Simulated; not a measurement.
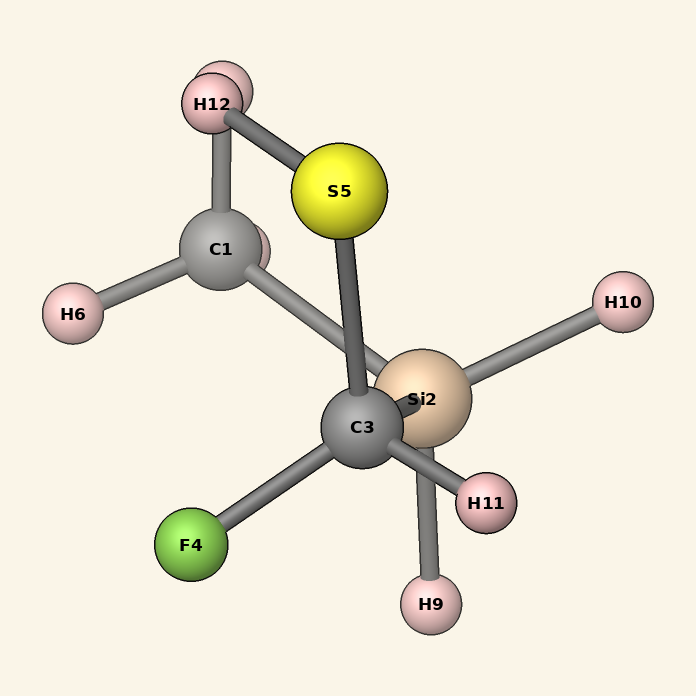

Si2 lies behind C3. The molecule seen a little off the C3–Si2 bond, C3 in front. Depth is shown by fading: the farther an atom, the more it takes the colour of the background. The computed structure is the end point of a PBE-D4/def2-SVP optimisation. No frequency run is at hand to confirm it as a minimum.

Question: What is the torsion angle S5–C3–Si2–C1? The sign is positive where the front bond must turn clockwise to cover the back bond.

Answer: −59°, synclinal (gauche). The bonds about C3–Si2 are staggered.

A run of the calculation behind this (12 atoms in its input) needed 6 s of wall time on 4 threads of Intel Xeon Platinum 8559C. The host was shared, and the program was a development build.
